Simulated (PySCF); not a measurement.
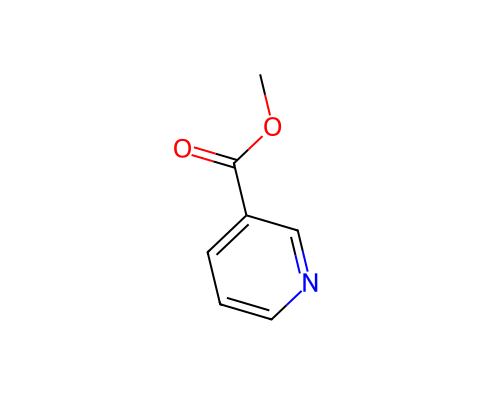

The picture comes from a calculation with PySCF.

2D structure.

Question: Transcribe the drawing into SMILES.

Answer: COC(=O)c1cccnc1

Question: Give the formula, hydrogens included.

Answer: C7H7NO2.

The PBE0-D3(BJ)/def2-SVP geometry optimisation behind this (17 atoms in its input) needed 2.5 min of wall time on one thread (processor not recorded).
